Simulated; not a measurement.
**Na on Ag(111): change of the work function**

How does Na on the fcc site change the work function of Ag(111) as the layer fills?

Main program and level: unnamed code; plane-wave DFT, LDA, built-in PAW.

## 1. The starting structure

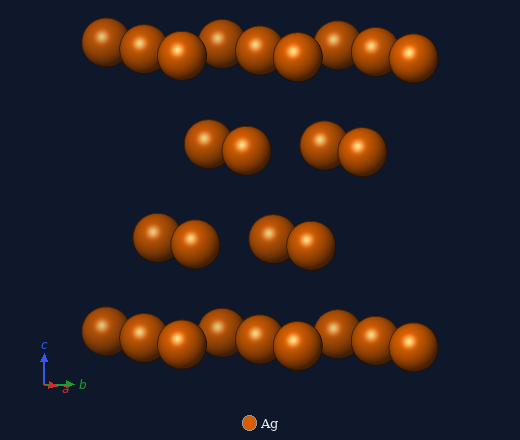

The starting structure, seen from the side, with the c axis up (silver orange). 2×2×1 cells are drawn. Some periodic images of atoms are drawn too.

The cell holds 4 atoms: 4 Ag. Its edges and angles: a = 2.892 Å, b = 2.892 Å, c = 25.084 Å, α = 90.0°, β = 90.0°, γ = 60.0°. Vacuum lies along c.

## 2. The clean slab

The bare slab comes first, as the zero from which every change is counted. The two lowest layers are held at bulk places and the upper ones relax. The dipole correction removes the false field that a one-sided slab makes across the periodic vacuum, so each face gets a flat vacuum level of its own.

File input.yaml:

```yaml
crystal:
  lattice:
    - [2.8920667351, 0.0, 0.0]
    - [1.4460333675, 2.504603262, 0.0]
    - [0.0, 0.0, 25.084087803]
  atoms:
    - { symbol: Ag, position: [0.0, 0.0, 0.3587931947] }
    - { symbol: Ag, position: [0.3333333333, 0.3333333333, 0.4529310649] }
    - { symbol: Ag, position: [0.6666666667, 0.6666666667, 0.5470689351] }
    - { symbol: Ag, position: [0.0, 0.0, 0.6412068053] }
kpoints:
  mp_grid: { grid: [12, 12, 1] }
hamiltonian:
  xc: lda
scf:
  occupations: { method: fermi_dirac, width: 0.1 }
  convergence: { dr2_threshold: 1.0e-08 }
efield:
  axis: 3
  dipole_correction: true
  ramp_position: 0.97
  ramp_width: 0.06
relax:
  f_tol: 0.02
  max_steps: 60
  constraints: [{ sites: [0, 1] }]
output:
  write_potential: true
  write_density: true
  volumetric_format: npy
```

Started as:

```
dft run input.yaml --threads 4 --pin off --max-ram 12288MiB --backend cpu --events-out ev --progress --plain --runs-dir out
```

Numbers of over 12 decimals in the logs are rounded to 6 here.

What it wrote:

```text
Engine: dft, aarch64-unknown-linux-gnu
Pseudopotentials: kind: paw
Pseudopotential: Ag, paw, valence charge 19, recommended cutoff 420 eV (normal), Ag.paw
Functional definition: SPW92
  exchange = slater_x
  correlation = pw_c
Crystal: 4 atoms, lattice volume = 181.696 Å³
Basis set: ecut = 420 eV, 3551 PW (Γ)
Bands: 46, of which v1, the nominal top of the filled ones, is band 38 counted from 1 (37 counted from 0)
Symmetry: 6 space group operations
k-points: 19 of 144 (time reversal used)
Non-local potential: Ag, projectors of the file, l = 0: 3, l = 1: 2, l = 2: 2, l = 3: 1
PAW form: soft (Blöchl's): semilocal exchange-correlation on the pseudo side does not see the compensation charge
PAW frozen core: Ag, regenerated for the run's functional, and the local potential with it (the file was generated under x = pbe(κ = 0.804, μ = 0.219515), c = pbe(β = 0.066725))
PAW one-centre angular grid: Ag, 590 points (default); XC on 64 Gauss nodes
Initial density: superposition of atomic densities (neutral atoms: chi_scale 0, normalization atom), corrected by the library's trained network
Initial wavefunctions: pseudopotential atomic-orbital guess
Functional: x = slater, c = lda
SCF iter   1: F=—  HF=-29831.474248 eV  |F-HF|=—  |Δ(HF+E_count)|=         —  Δρ=7.87e-3  dr2=1.15e-1  ethr=1.77e-3  p=0.000 e·Å  D=4.57e-14 V/Å  ΔV_dip=-0.00 eV  dr2_dipole=6.92e-10  V_vac-E_F(+/−)=4.78/4.78 eV  ⟨swp⟩=8.3  Hψ=3742  notcnv=0  defer=17
efield: sawtooth ramp at fractional position 0.9700 (set: `efield.ramp_position`, or a place that a band, a saddle search or an elastic batch's reference lends), width 0.0600; the density the first Hamiltonian is built on has a dipole p = 0.000 e·Å; the dipole correction subtracts the counter field D = 4.57e-14 V/Å, which shifts the + side's vacuum level by -0.00 eV against the − side's; the planar-averaged density in the ramp window peaks in size at 3.3e-6 e/Å³
preconditioner: auto → LDOS  [metal: Δε(μ)=0.082 eV  Ē_g=9.260 eV  σ=0.100 eV  W_gap=0.20  n_scr=18 (ndim 8)  ℏωp=18.3 eV  f_vac=0.583  D(μ)=0.88/eV (n_scr^D=6)  β→1.0]
SCF iter   2: F=—  HF=-29831.514890 eV  |F-HF|=—  |Δ(HF+E_count)|=   4.06e-2  Δρ=1.23e-2  dr2=2.26e-1  ethr=1.52e-4  p=-0.000 e·Å  D=-7.41e-6 V/Å  ΔV_dip=0.00 eV  dr2_dipole=2.40e-9  V_vac-E_F(+/−)=4.94/4.93 eV  ⟨swp⟩=2.3  Hψ=1877  notcnv=0  defer=30
SCF iter   3: F=—  HF=-29831.447079 eV  |F-HF|=—  |Δ(HF+E_count)|=   6.78e-2  Δρ=1.30e-3  dr2=3.61e-3  ethr=1.52e-4  p=-0.000 e·Å  D=-1.11e-6 V/Å  ΔV_dip=0.00 eV  dr2_dipole=6.44e-10  V_vac-E_F(+/−)=4.86/4.86 eV  ⟨swp⟩=2.1  Hψ=1599  notcnv=0  defer=30
SCF iter   4: F=—  HF=-29831.446070 eV  |F-HF|=—  |Δ(HF+E_count)|=   1.01e-3  Δρ=1.66e-4  dr2=1.06e-4  ethr=4.74e-6  p=-0.000 e·Å  D=-1.81e-6 V/Å  ΔV_dip=0.00 eV  dr2_dipole=4.23e-10  V_vac-E_F(+/−)=4.88/4.88 eV  ⟨swp⟩=3.1  Hψ=1675  notcnv=0  defer=30
SCF iter   5: F=—  HF=-29831.446063 eV  |F-HF|=—  |Δ(HF+E_count)|=   7.41e-6  Δρ=4.34e-5  dr2=3.74e-6  ethr=1.39e-7  p=0.000 e·Å  D=6.54e-7 V/Å  ΔV_dip=-0.00 eV  dr2_dipole=7.14e-12  V_vac-E_F(+/−)=4.88/4.88 eV  ⟨swp⟩=2.0  Hψ=1346  notcnv=0  defer=30
SCF iter   6: F=—  HF=-29831.446109 eV  |F-HF|=—  |Δ(HF+E_count)|=   4.60e-5  Δρ=1.53e-5  dr2=6.05e-7  ethr=4.92e-9  p=0.000 e·Å  D=5.73e-8 V/Å  ΔV_dip=-0.00 eV  dr2_dipole=1.12e-11  V_vac-E_F(+/−)=4.88/4.88 eV  ⟨swp⟩=3.3  Hψ=1825  notcnv=0  defer=30
SCF iter   7: F=—  HF=-29831.446109 eV  |F-HF|=—  |Δ(HF+E_count)|=   8.98e-8  Δρ=3.75e-6  dr2=1.91e-8  ethr=7.96e-10  p=0.000 e·Å  D=7.08e-8 V/Å  ΔV_dip=-0.00 eV  dr2_dipole=2.63e-12  V_vac-E_F(+/−)=4.88/4.88 eV  ⟨swp⟩=2.0  Hψ=1260  notcnv=0  defer=28
SCF iter   8: F=-29831.446109 eV  HF=-29831.446109 eV  |F-HF|=1.18e-9  |Δ(HF+E_count)|=   9.84e-9  Δρ=1.21e-6  dr2=2.48e-9  ethr=1.32e-11  p=-0.000 e·Å  D=-3.66e-9 V/Å  ΔV_dip=0.00 eV  dr2_dipole=2.55e-15  V_vac-E_F(+/−)=4.88/4.88 eV  ⟨swp⟩=8.8  Hψ=5185  notcnv=0
SCF 1 converged in 8 iterations: F = -29831.446109 eV  dr2 = 2.48e-9
  greatest PAW one-centre occupation: 1.002 electrons in one spin orbital (limit 2), on the Ag atom at site 1 (counted from 0), in its partial waves of l = 0
relax step   1: F+E_penalty+E_count = -29831.44610880 eV  Δ(F+E_penalty+E_count) = +0.000e0 eV  max|allowed force component| = 3.974e-1 eV/Å  Δτ_max = 0.0000 Å  (8 SCF iters, accepted)
Initial density: handed on by an earlier stage of this run
Initial wavefunctions: those handed on with the density
iter 1 solved again at ethr=6.79e-5 eV; its pass at ethr=3.10e-3 eV (dr2=5.16e-2 eV) is discarded
SCF iter   1: F=—  HF=-29831.521128 eV  |F-HF|=—  |Δ(HF+E_count)|=         —  Δρ=5.70e-3  dr2=5.72e-2  ethr=6.79e-5  p=-0.000 e·Å  D=-4.15e-9 V/Å  ΔV_dip=0.00 eV  dr2_dipole=7.43e-4  V_vac-E_F(+/−)=4.87/4.87 eV  ⟨swp⟩=2.0  Hψ=3689  notcnv=0  defer=25
efield: sawtooth ramp at fractional position 0.9700 (set: `efield.ramp_position`, or a place that a band, a saddle search or an elastic batch's reference lends), width 0.0600; the density the first Hamiltonian is built on has a dipole p = -0.000 e·Å; the dipole correction subtracts the counter field D = -4.15e-9 V/Å, which shifts the + side's vacuum level by +0.00 eV against the − side's; the planar-averaged density in the ramp window peaks in size at 5.1e-7 e/Å³
preconditioner: auto → LDOS  [metal: Δε(μ)=0.033 eV  Ē_g=9.443 eV  σ=0.100 eV  W_gap=0.08  n_scr=18 (ndim 8)  ℏωp=18.3 eV  f_vac=0.591  D(μ)=0.77/eV (n_scr^D=6)  β→1.0]
SCF iter   2: F=—  HF=-29831.523891 eV  |F-HF|=—  |Δ(HF+E_count)|=   2.76e-3  Δρ=6.19e-3  dr2=9.09e-2  ethr=6.79e-5  p=-0.003 e·Å  D=-3.44e-3 V/Å  ΔV_dip=0.09 eV  dr2_dipole=8.24e-4  V_vac-E_F(+/−)=4.98/4.89 eV  ⟨swp⟩=2.1  Hψ=1673  notcnv=0  defer=25
SCF iter   3: F=—  HF=-29831.500917 eV  |F-HF|=—  |Δ(HF+E_count)|=   2.30e-2  Δρ=1.15e-3  dr2=2.48e-3  ethr=6.79e-5  p=0.002 e·Å  D=1.63e-3 V/Å  ΔV_dip=-0.04 eV  dr2_dipole=2.26e-4  V_vac-E_F(+/−)=4.83/4.88 eV  ⟨swp⟩=2.0  Hψ=1635  notcnv=0  defer=25
SCF iter   4: F=—  HF=-29831.500480 eV  |F-HF|=—  |Δ(HF+E_count)|=   4.36e-4  Δρ=4.15e-4  dr2=4.42e-4  ethr=3.26e-6  p=0.002 e·Å  D=1.58e-3 V/Å  ΔV_dip=-0.04 eV  dr2_dipole=3.99e-5  V_vac-E_F(+/−)=4.84/4.88 eV  ⟨swp⟩=2.2  Hψ=1580  notcnv=0  defer=26
SCF iter   5: F=—  HF=-29831.500411 eV  |F-HF|=—  |Δ(HF+E_count)|=   6.95e-5  Δρ=9.28e-5  dr2=1.87e-5  ethr=5.81e-7  p=0.002 e·Å  D=1.70e-3 V/Å  ΔV_dip=-0.04 eV  dr2_dipole=6.15e-8  V_vac-E_F(+/−)=4.84/4.88 eV  ⟨swp⟩=2.0  Hψ=1234  notcnv=0  defer=26
SCF iter   6: F=—  HF=-29831.500405 eV  |F-HF|=—  |Δ(HF+E_count)|=   5.87e-6  Δρ=3.30e-5  dr2=2.09e-6  ethr=2.46e-8  p=0.002 e·Å  D=1.77e-3 V/Å  ΔV_dip=-0.04 eV  dr2_dipole=1.15e-7  V_vac-E_F(+/−)=4.83/4.88 eV  ⟨swp⟩=2.0  Hψ=1403  notcnv=0  defer=26
SCF iter   7: F=—  HF=-29831.500448 eV  |F-HF|=—  |Δ(HF+E_count)|=   4.35e-5  Δρ=7.68e-6  dr2=9.71e-8  ethr=2.76e-9  p=0.002 e·Å  D=1.81e-3 V/Å  ΔV_dip=-0.05 eV  dr2_dipole=6.12e-9  V_vac-E_F(+/−)=4.83/4.88 eV  ⟨swp⟩=2.0  Hψ=1397  notcnv=0  defer=28
SCF iter   8: F=—  HF=-29831.500448 eV  |F-HF|=—  |Δ(HF+E_count)|=   3.68e-8  Δρ=3.23e-6  dr2=1.87e-8  ethr=1.28e-10  p=0.002 e·Å  D=1.82e-3 V/Å  ΔV_dip=-0.05 eV  dr2_dipole=3.54e-11  V_vac-E_F(+/−)=4.83/4.88 eV  ⟨swp⟩=3.1  Hψ=1847  notcnv=0  defer=28
SCF iter   9: F=-29831.500448 eV  HF=-29831.500448 eV  |F-HF|=2.40e-10  |Δ(HF+E_count)|=   1.11e-9  Δρ=7.49e-7  dr2=9.05e-10  ethr=1.32e-11  p=0.002 e·Å  D=1.82e-3 V/Å  ΔV_dip=-0.05 eV  dr2_dipole=6.14e-11  V_vac-E_F(+/−)=4.83/4.88 eV  ⟨swp⟩=8.3  Hψ=5173  notcnv=0
SCF 2 converged in 9 iterations: F = -29831.500448 eV  dr2 = 9.05e-10
relax step   2: F+E_penalty+E_count = -29831.50044849 eV  Δ(F+E_penalty+E_count) = -5.434e-2 eV  max|allowed force component| = 9.115e-2 eV/Å  Δτ_max = 0.1967 Å  (9 SCF iters, accepted)
SCF iter   1: F=—  HF=-29831.506760 eV  |F-HF|=—  |Δ(HF+E_count)|=         —  Δρ=1.96e-3  dr2=6.66e-3  ethr=8.85e-5  p=0.002 e·Å  D=1.82e-3 V/Å  ΔV_dip=-0.05 eV  dr2_dipole=8.97e-5  V_vac-E_F(+/−)=4.83/4.87 eV  ⟨swp⟩=4.8  Hψ=2469  notcnv=0  defer=29
efield: sawtooth ramp at fractional position 0.9700 (set: `efield.ramp_position`, or a place that a band, a saddle search or an elastic batch's reference lends), width 0.0600; the density the first Hamiltonian is built on has a dipole p = 0.002 e·Å; the dipole correction subtracts the counter field D = 1.82e-3 V/Å, which shifts the + side's vacuum level by -0.05 eV against the − side's; the planar-averaged density in the ramp window peaks in size at 6.5e-7 e/Å³
preconditioner: auto → LDOS  [metal: Δε(μ)=0.090 eV  Ē_g=9.487 eV  σ=0.100 eV  W_gap=0.22  n_scr=18 (ndim 8)  ℏωp=18.3 eV  f_vac=0.593  D(μ)=0.73/eV (n_scr^D=6)  β→1.0]
SCF iter   2: F=—  HF=-29831.506174 eV  |F-HF|=—  |Δ(HF+E_count)|=   5.86e-4  Δρ=1.73e-3  dr2=9.39e-3  ethr=8.76e-6  p=0.001 e·Å  D=6.62e-4 V/Å  ΔV_dip=-0.02 eV  dr2_dipole=9.40e-6  V_vac-E_F(+/−)=4.87/4.88 eV  ⟨swp⟩=3.4  Hψ=1973  notcnv=0  defer=29
SCF iter   3: F=—  HF=-29831.504166 eV  |F-HF|=—  |Δ(HF+E_count)|=   2.01e-3  Δρ=5.52e-4  dr2=7.95e-4  ethr=8.76e-6  p=0.003 e·Å  D=2.51e-3 V/Å  ΔV_dip=-0.06 eV  dr2_dipole=1.23e-5  V_vac-E_F(+/−)=4.81/4.87 eV  ⟨swp⟩=2.0  Hψ=1435  notcnv=0  defer=29
SCF iter   4: F=—  HF=-29831.504015 eV  |F-HF|=—  |Δ(HF+E_count)|=   1.51e-4  Δρ=1.85e-4  dr2=1.24e-4  ethr=1.05e-6  p=0.002 e·Å  D=2.08e-3 V/Å  ΔV_dip=-0.05 eV  dr2_dipole=1.77e-5  V_vac-E_F(+/−)=4.82/4.87 eV  ⟨swp⟩=2.2  Hψ=1387  notcnv=0  defer=29
SCF iter   5: F=—  HF=-29831.504005 eV  |F-HF|=—  |Δ(HF+E_count)|=   1.02e-5  Δρ=3.52e-5  dr2=3.62e-6  ethr=1.64e-7  p=0.002 e·Å  D=2.09e-3 V/Å  ΔV_dip=-0.05 eV  dr2_dipole=1.62e-7  V_vac-E_F(+/−)=4.82/4.87 eV  ⟨swp⟩=2.3  Hψ=1290  notcnv=0  defer=29
SCF iter   6: F=—  HF=-29831.504045 eV  |F-HF|=—  |Δ(HF+E_count)|=   4.02e-5  Δρ=1.34e-5  dr2=3.33e-7  ethr=4.77e-9  p=0.002 e·Å  D=2.10e-3 V/Å  ΔV_dip=-0.05 eV  dr2_dipole=6.03e-9  V_vac-E_F(+/−)=4.82/4.87 eV  ⟨swp⟩=2.0  Hψ=1293  notcnv=0  defer=29
SCF iter   7: F=-29831.504045 eV  HF=-29831.504045 eV  |F-HF|=3.45e-9  |Δ(HF+E_count)|=   5.73e-8  Δρ=2.50e-6  dr2=9.24e-9  ethr=1.32e-11  p=0.002 e·Å  D=2.11e-3 V/Å  ΔV_dip=-0.05 eV  dr2_dipole=5.75e-10  V_vac-E_F(+/−)=4.82/4.87 eV  ⟨swp⟩=7.9  Hψ=6594  notcnv=0
SCF 3 converged in 7 iterations: F = -29831.504045 eV  dr2 = 9.24e-9
relax step   3: F+E_penalty+E_count = -29831.50404509 eV  Δ(F+E_penalty+E_count) = -3.597e-3 eV  max|allowed force component| = 1.458e-2 eV/Å  Δτ_max = 0.0604 Å  (7 SCF iters, accepted)
NSCF: frozen V_eff on 19 k-points
the band table was solved once a step of the walk had ended and its energy, with any forces and stress, was formed, with the checks that follow a solve (4620 applications of the Hamiltonian). They found nothing against the state; the energy, forces and stress were not computed again (output.eigenvalues in the input reference)
WARN: The output density's exchange-correlation potential varies sharply where the density is thin. Do not read a vacuum level from v_tot or v_xc, or from such a field of the output density. On a cell that repeats whose density bears no net charge and no dipole along the vacuum's axis use v_es (v_loc + v_h of the components); under efield.dipole_correction with no amplitude use v_es + v_field, which holds any externa [...]
SCF converged after 7 iterations
Free energy (F): -29831.504045 eV
Harris-Foulkes:  -29831.504045 eV  (|F-HF|=3.45e-9)
Internal energy: -29831.477606 eV  (E = F + TS)
E sigma→0 (E₀):  -29831.490826 eV
Entropy (-TS):   -0.026439 eV (-6.610 meV/atom)
Fermi energy:    3.370854 eV
Dipole field:    D = 0.002143 V/Å  (p = 0.002152 e·Å, saw-weighted, corrected)
Work function:   Φ+ = 4.8207 eV   Φ− = 4.8745 eV
Levels:          The Fermi level and band energies are counted from a zero that moves with the ramp; work functions are not
--- Per-component energies (eV) ---
  E_band       = -1989.156434
  E_kinetic    = 2110.200918
  E_local      = -134604.956381  (includes V_loc(G=0)·N_el)
  E_nonlocal   = 346.593470
  E_hartree    = 66375.118476
  E_xc         = -733.597906
  E_vxc        = -936.944795  (∫ρ·V_xc dr)
  E_paw        = -15082.003066  (= ΣΔE_a)
  E_vpaw       = -1654.296705  (= ΣTr[D̂ρ^β])
  E_aug_tail   = 0.001044  (compensation charges beyond the density's cutoff)
  E_efield     = 0.000002  (sawtooth field / dipole correction)
  E_vefield    = 0.015880  (∫n·V_field dr)
  E_ewald      = 51754.266607
  E_core_change = 2.899230  (= ΣΔE_core)
  E_smearing   = -0.026439  (= −TS)
  E_closure    = 0.000000  (closes the sum)
  Σ components = -29831.504045   (vs F -29831.504045, Δ=0.00e0)
--- Forces (eV/Å), atoms counted from 1 ---
  atom   1  Ag     0.00000000    -0.00000000     0.37452566
  atom   2  Ag    -0.00000000     0.00000000    -0.39555170
  atom   3  Ag    -0.00000000    -0.00000000     0.01458265
  atom   4  Ag    -0.00000000    -0.00000000     0.00640201
  max |Σ_I F_I| component: 4.14e-5 eV/Å
--- Band table (eV; the first three rows and the last of 19) ---
  k-point 0: bands = [... 34 lower, 0.0081, 0.1250, 0.1250, 0.4679, 0.4679, 2.4384, 3.6947, 7.8003, ... 4 higher]
  k-point 1: bands = [... 34 lower, -0.0250, 0.0334, 0.1257, 0.4770, 0.7045, 2.7273, 4.1082, 7.9390, ... 4 higher]
  k-point 2: bands = [... 34 lower, -0.1689, 0.0385, 0.1286, 0.5001, 1.2759, 3.4254, 5.1100, 8.3520, ... 4 higher]
  k-point 18: bands = [... 34 lower, 0.3768, 0.3936, 6.5773, 6.7709, 6.7877, 7.6201, 7.6361, 8.0201, ... 4 higher]
--- Relaxed structure (3 steps of the walk, 3 accepted, 0 SCFs on fresh bases) ---
  F+E_penalty+E_count = -29831.50404509 eV   max|allowed force component| = 1.458e-2 eV/Å
  atoms:
    - { symbol: Ag, position: [0.0, 0.0, 0.3587931947] }
    - { symbol: Ag, position: [0.333333, 0.333333, 0.452931] }
    - { symbol: Ag, position: [0.666667, 0.666667, 0.541778] }
    - { symbol: Ag, position: [-8.480374512521154e-18, 3.7993644605809984e-18, 0.630956] }
```

The job ended after 11 s (4 threads of Arm Neoverse V2, shared host; peak memory 0.52 GiB).

The steps of the relaxation:

| step | energy less that of the first step (eV) | largest force component (eV/Å) |
| --- | --- | --- |
| 1 | 0.0000 | 0.3974 |
| 2 | -0.0543 | 0.0912 |
| 3 | -0.0579 | 0.0146 |

The run keeps the 6 symmetry operations that it works with, so distortions that break them were not tested.

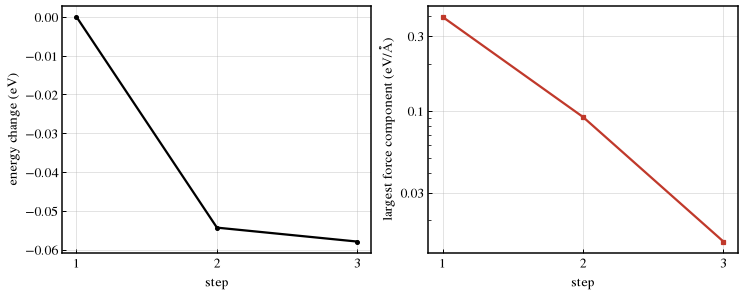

Energy and largest force along the relaxation.

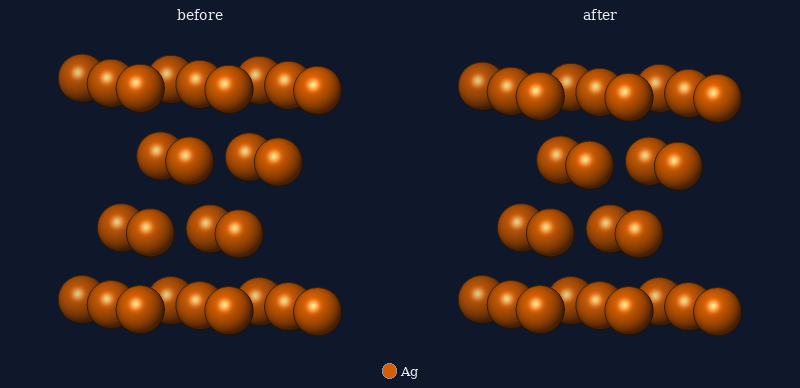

The structure before and after the relaxation, drawn at the same scale.

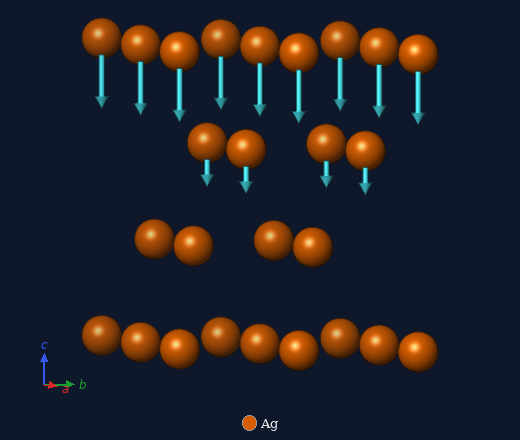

Displacements in the relaxation, exaggerated; the longest in the cell stands for 0.26 Å. 2×2×1 cells are drawn. Some periodic images of atoms are drawn too.

The atoms that moved most (Å):

| atom | dx | dy | dz | length |
| --- | --- | --- | --- | --- |
| Ag4 | 0.000 | 0.000 | -0.257 | 0.257 |
| Ag3 | 0.000 | 0.000 | -0.133 | 0.133 |

The relaxed structure:

```xyz
4
Lattice="2.8921 0.0000 0.0000 1.4460 2.5046 0.0000 0.0000 0.0000 25.0841" Properties=species:S:1:pos:R:3
Ag    0.0000    0.0000    9.0000
Ag    1.4460    0.8349   11.3614
Ag    2.8921    1.6697   13.5900
Ag    0.0000    0.0000   15.8270
```

Numbers from this step:

- energy at zero smearing: -29831.4908 eV
- work function, upper face: 4.821 eV
- work function, lower face: 4.875 eV
- dipole along the normal: 0.002152 e·Å
- step between the vacuum levels: -0.05376 eV

Running mean over 2.361 Å of the planar mean; the ramp of the sawtooth is left out. The electron's electrostatic potential energy less the Fermi level by z:

| z (Å) | electron's electrostatic potential energy less the Fermi level (eV) |
| --- | --- |
| 4 | 4.87 |
| 5 | 4.87 |
| 6 | 4.81 |
| 7 | 3.92 |
| 8 | -1.90 |
| 9 | -5.55 |
| 10 | -5.73 |
| 11 | -5.80 |
| 12 | -6.44 |
| 13 | -6.41 |
| 14 | -6.22 |
| 15 | -6.52 |
| 16 | -5.49 |
| 17 | -0.722 |
| 18 | 4.24 |
| 19 | 4.78 |
| 20 | 4.82 |
| 21 | 4.82 |
| 22 | 4.82 |

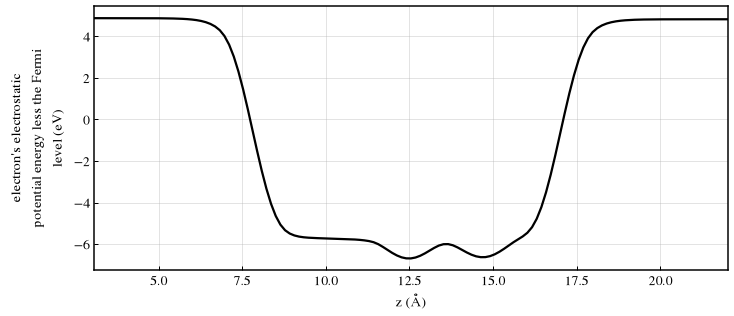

Electron's electrostatic potential energy less the Fermi level, plotted against z.

The relaxation took 3 steps and lowered the energy by 0.058 eV; the largest force on the free atoms ends at 0.015 eV/Å.

The work function of the upper face is 4.82 eV.

(Part 1 of 6 ends here.)

[Logs are printed without paths, hosts, clocks, repeated set-up lines and the standing remarks that a program may print on its own settings, such as how far it seeks lower states.]

[Hosts, paths, dates, database ids (printed as entryN), source tags and the programs' standing remarks are cut or masked in the printed files.]

[Maps of the electrostatic potential energy from the program leave out the sawtooth potential of an applied field or a dipole correction, so their vacuum need not be flat; planar profiles and work functions include it.]
